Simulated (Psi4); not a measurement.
# Single-point calculation, with input and output: C₂H₆OSi

The run: single-point calculation of C₂H₆OSi, SMILES [SiH3]C1CO1. Method and program: wB97X-D/aug-cc-pVDZ, RKS (Psi4 1.11).

The geometry comes from this level: PBE0-D4/def2-TZVP.

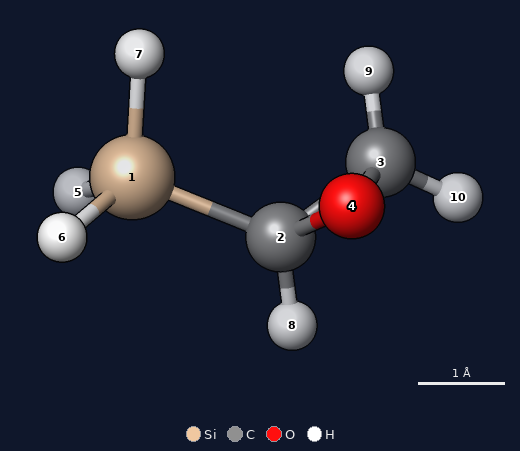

The input geometry (ball-and-stick view, seen at a tilt; atoms are numbered from 1 in the order of the input). Bond lengths as drawn: C–C 1.47 Å, C–H 1.09 Å, C–O 1.41 to 1.44 Å, C–Si 1.87 Å and H–Si 1.49 Å.

Input (calc.py)
```python
import psi4

psi4.set_memory('1600 MB')
psi4.set_num_threads(1)
psi4.set_output_file('c2h6osi.out', False)

geom = psi4.geometry("""
0 1
Si    -0.130500     1.411500     0.175700
C     -0.524400    -0.415500     0.029200
C      0.516000    -1.392000    -0.315700
O      0.085300    -1.258300     1.018700
H     -0.545500     2.111900    -1.069700
H     -0.858700     2.007400     1.325300
H      1.333600     1.561800     0.374700
H     -1.547600    -0.707500    -0.211100
H      1.529800    -1.052900    -0.517400
H      0.225200    -2.317400    -0.806900
symmetry c1
""")

options = {'basis': 'aug-cc-pVDZ', 'reference': 'rks', 'scf_type': 'df', 'scf_initial_accelerator': 'ediis'}
psi4.set_options(options)

result, w = psi4.energy("wb97x-d", molecule=geom, return_wfn=True)
print('E =', round(result, 9))
```

Run as:
```bash
python calc.py
```

Output
```
Psi4 1.11 release

   => Loading Basis Set <=

    Name: AUG-CC-PVDZ
    Role: ORBITAL
    Keyword: BASIS

   => WB97X-D: Empirical Dispersion <=

    Chai and Head-Gordon Dispersion Correction

        s6 =       1.000000

         ---------------------------------------------------------
                                   SCF
                              RKS Reference
                        1 Threads,   1525 MiB Core
         ---------------------------------------------------------

  ==> Geometry <==

    Molecular point group: c1
    Full point group: C1

    Geometry (in Angstrom), charge = 0, multiplicity = 1:

       Center              X                  Y                   Z               Mass
    ------------   -----------------  -----------------  -----------------  -----------------
         SI          -0.100108363088     1.421107335854    -0.052071661378    27.976926534650
         C           -0.494008363088    -0.405892664146    -0.198571661378    12.000000000000
         C            0.546391636912    -1.382392664146    -0.543471661378    12.000000000000
         O            0.115691636912    -1.248692664146     0.790928338622    15.994914619570
         H           -0.515108363088     2.121507335854    -1.297471661378     1.007825032230
         H           -0.828308363088     2.017007335854     1.097528338622     1.007825032230
         H            1.363991636912     1.571407335854     0.146928338622     1.007825032230
         H           -1.517208363088    -0.697892664146    -0.438871661378     1.007825032230
         H            1.560191636912    -1.043292664146    -0.745171661378     1.007825032230
         H            0.255591636912    -2.307792664146    -1.034671661378     1.007825032230

  Running in c1 symmetry.

  Rotational constants: A =      0.53664  B =      0.12165  C =      0.11550 [cm^-1]
  Rotational constants: A =  16088.01414  B =   3646.93289  C =   3462.56059 [MHz]
  Nuclear repulsion =  162.350206442199436

  Charge       = 0
  Multiplicity = 1
  Electrons    = 40
  Nalpha       = 20
  Nbeta        = 20

  ==> Algorithm <==

  SCF Algorithm Type is DF.
  DIIS enabled.
  MOM disabled.
  Fractional occupation disabled.
  Guess Type is SAD.
  Energy threshold   = 1.00e-06
  Density threshold  = 1.00e-06
  Integral threshold = 1.00e-12

  ==> Primary Basis <==

  Basis Set: AUG-CC-PVDZ
    Blend: AUG-CC-PVDZ
    Number of shells: 68
    Number of basis functions: 150
    Number of Cartesian functions: 158
    Spherical Harmonics?: true
    Max angular momentum: 2

  ==> DFT Potential <==

   => LibXC <=

    Version 7.1.2

   => Composite Functional: WB97X-D <=

    wB97X-D Hyb-GGA Exchange-Correlation Functional

    Deriv               =              1
    GGA                 =           TRUE
    Meta                =          FALSE

    Exchange Hybrid     =           TRUE
    MP2 Hybrid          =          FALSE

   => Exchange-Correlation Functionals <=

    1.0000   wB97X-D range-separated functional

   => Exact (HF) Exchange <=

    0.7780            HF,LR [omega = 0.2000]
    0.2220               HF

   => LibXC Density Thresholds  <==

    XC_HYB_GGA_XC_WB97X_D:  1.00E-14

   => Molecular Quadrature <=

    Radial Scheme          =       TREUTLER
    Pruning Scheme         =           NONE
    Nuclear Scheme         =       TREUTLER

    Blocking Scheme        =         OCTREE
    BS radius alpha        =              1
    Pruning alpha          =              1
    Radial Points          =             75
    Spherical Points       =            302
    Total Points           =         216852
    Total Blocks           =           1678
    Max Points             =            256
    Max Functions          =            150
    Weights Tolerance      =       1.00E-15

   => Loading Basis Set <=

    Name: (AUG-CC-PVDZ AUX)
    Role: JKFIT
    Keyword: DF_BASIS_SCF

  ==> Integral Setup <==

  DFHelper Memory: AOs need 0.297 GiB; user supplied 0.297 GiB.
  SCF_SUBTYPE=INCORE selected. In-core MEM_DF algorithm will be used.
  Using in-core AOs.

  ==> MemDFJK: Density-Fitted J/K Matrices <==

    J tasked:                   Yes
    K tasked:                   Yes
    wK tasked:                  Yes
    Omega:                2.000E-01
    Memory [MiB]:               303
    Algorithm:                 Core
    Schwarz Cutoff:           1E-12
    Mask sparsity (%):       0.0533
    Fitting Condition:        1E-10

   => Auxiliary Basis Set <=

  Basis Set: (AUG-CC-PVDZ AUX)
    Blend: AUG-CC-PVDZ-JKFIT
    Number of shells: 196
    Number of basis functions: 578
    Number of Cartesian functions: 663
    Spherical Harmonics?: true
    Max angular momentum: 3

  Cached 50.0% of DFT collocation blocks in 0.430 [GiB].

  Minimum eigenvalue in the overlap matrix is 3.8295571209E-05.
  Reciprocal condition number of the overlap matrix is 3.2290451152E-06.
    Using symmetric orthogonalization.

  ==> Pre-Iterations <==

  SCF Guess: Superposition of Atomic Densities via on-the-fly atomic UHF (no occupation information).

   -------------------------
    Irrep   Nso     Nmo
   -------------------------
     A        150     150
   -------------------------
    Total     150     150
   -------------------------

  ==> Iterations <==

                           Total Energy        Delta E     RMS |[F,P]|

   @DF-RKS iter SAD:  -443.92772121854586   -4.43928e+02   0.00000e+00
   @DF-RKS iter   1:  -444.29940173277703   -3.71681e-01   3.38662e-03 DIIS/EDIIS
   @DF-RKS iter   2:  -444.34869839671234   -4.92967e-02   3.04668e-03 DIIS/EDIIS
   @DF-RKS iter   3:  -444.43945400195418   -9.07556e-02   5.52462e-04 DIIS/EDIIS
   @DF-RKS iter   4:  -444.44179402128725   -2.34002e-03   2.32780e-04 DIIS/EDIIS
   @DF-RKS iter   5:  -444.44233623804774   -5.42217e-04   4.04521e-05 DIIS
   @DF-RKS iter   6:  -444.44236266063251   -2.64226e-05   1.07083e-05 DIIS
   @DF-RKS iter   7:  -444.44236431437122   -1.65374e-06   3.91750e-06 DIIS
   @DF-RKS iter   8:  -444.44236459732480   -2.82954e-07   6.95964e-07 DIIS
  Energy and wave function converged.

  ==> Post-Iterations <==

   Electrons on quadrature grid:
      Ntotal   =   39.9999977668 ; deviation = -2.233e-06

    Orbital Energies [Eh]
    ---------------------

    Doubly Occupied:

       1A    -66.290960     2A    -19.295977     3A    -10.357104
       4A    -10.347878     5A     -5.403037     6A     -3.747263
       7A     -3.747213     8A     -3.746932     9A     -1.194686
      10A     -0.782407    11A     -0.738043    12A     -0.643757
      13A     -0.596364    14A     -0.552468    15A     -0.494890
      16A     -0.444061    17A     -0.433231    18A     -0.430771
      19A     -0.396094    20A     -0.357148

    Virtual:

      21A      0.035183    22A      0.046226    23A      0.048560
      24A      0.060514    25A      0.063921    26A      0.074519
      27A      0.082686    28A      0.085486    29A      0.094065
      30A      0.105747    31A      0.115654    32A      0.125597
      33A      0.139106    34A      0.140094    35A      0.148641
      36A      0.153164    37A      0.157222    38A      0.169312
      39A      0.175720    40A      0.189496    41A      0.200220
      42A      0.211318    43A      0.225522    44A      0.236354
      45A      0.248656    46A      0.266722    47A      0.272238
      48A      0.281444    49A      0.293968    50A      0.300616
      51A      0.329302    52A      0.336502    53A      0.357007
      54A      0.375958    55A      0.379615    56A      0.386403
      57A      0.390306    58A      0.399294    59A      0.402207
      60A      0.417940    61A      0.426737    62A      0.447003
      63A      0.470942    64A      0.475595    65A      0.482892
      66A      0.495908    67A      0.508184    68A      0.516090
      69A      0.525499    70A      0.540368    71A      0.546462
      72A      0.558474    73A      0.569021    74A      0.580717
      75A      0.590106    76A      0.611606    77A      0.619525
      78A      0.625878    79A      0.640650    80A      0.648004
      81A      0.669123    82A      0.680030    83A      0.702883
      84A      0.705561    85A      0.726814    86A      0.736966
      87A      0.759213    88A      0.794365    89A      0.816285
      90A      0.846758    91A      0.891117    92A      0.906907
      93A      0.916212    94A      0.927166    95A      0.945095
      96A      0.958789    97A      1.033929    98A      1.070235
      99A      1.090841   100A      1.125979   101A      1.163890
     102A      1.178821   103A      1.238065   104A      1.260138
     105A      1.274584   106A      1.288412   107A      1.333415
     108A      1.400503   109A      1.419588   110A      1.505789
     111A      1.542455   112A      1.551977   113A      1.560096
     114A      1.620241   115A      1.643921   116A      1.667337
     117A      1.679150   118A      1.737775   119A      1.761864
     120A      1.793345   121A      1.818152   122A      1.842090
     123A      1.860549   124A      1.871414   125A      1.906332
     126A      1.939807   127A      1.969665   128A      1.998937
     129A      2.012345   130A      2.033635   131A      2.086533
     132A      2.143015   133A      2.172140   134A      2.182920
     135A      2.224546   136A      2.250259   137A      2.303013
     138A      2.333999   139A      2.441605   140A      2.484397
     141A      2.594154   142A      2.695336   143A      2.832724
     144A      3.193436   145A      3.295747   146A      3.473304
     147A      3.489299   148A      3.615361   149A      3.637834
     150A      3.655658

    Final Occupation by Irrep:
              A
    DOCC [    20 ]
    NA   [    20 ]
    NB   [    20 ]

  @DF-RKS Final Energy:  -444.44236459732480

   => Energetics <=

    Nuclear Repulsion Energy =            162.3502064421994362
    One-Electron Energy =                -933.0876618095882122
    Two-Electron Energy =                 356.3337383999313488
    DFT Exchange-Correlation Energy =     -30.0354529499095655
    Empirical Dispersion Energy =          -0.0031946799578550
    VV10 Nonlocal Energy =                  0.0000000000000000
    Total Energy =                       -444.4423645973247972

Computation Completed

Properties will be evaluated at   0.000000,   0.000000,   0.000000 [a0]

Properties computed using the SCF density matrix

 Multipole Moments:

 ------------------------------------------------------------------------------------
     Multipole            Electronic (a.u.)      Nuclear  (a.u.)        Total (a.u.)
 ------------------------------------------------------------------------------------

 L = 1.  Multiply by 2.5417464519 to convert [e a0] to [Debye]
 Dipole X            :         -0.3581987            0.2975666           -0.0606321
 Dipole Y            :         -1.5449885            1.5820663            0.0370778
 Dipole Z            :          1.4452793           -2.1270123           -0.6817331
 Magnitude           :                                                    0.6854276

 ------------------------------------------------------------------------------------

	total time  =         11 seconds =       0.18 minutes
```

Standard output
```
E = -444.442364597
```

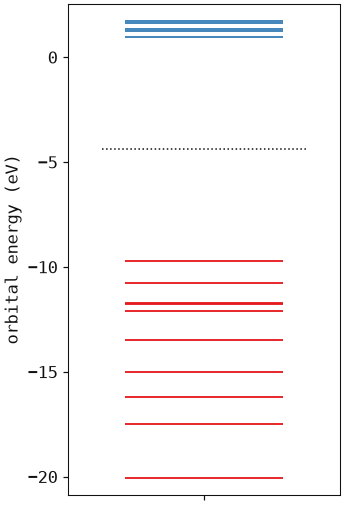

Orbital energies near the frontier; the dotted line parts filled from empty levels, and levels within 0.02 eV of each other stand side by side. Highest filled −9.72 eV, lowest empty 0.96 eV, 10.68 eV apart.

Results in brief

```tsv
quantity	value
outcome	converged
total energy	−444.442365 hartree
dispersion energy	−0.003195 hartree
basis functions	150
HOMO	−9.72 eV
LUMO	0.96 eV
dipole moment	1.74 D
hardware	1 thread of Intel Xeon (Granite Rapids), 12 GiB of memory available, shared host
wall time	12 s
peak memory	0.97 GiB
```
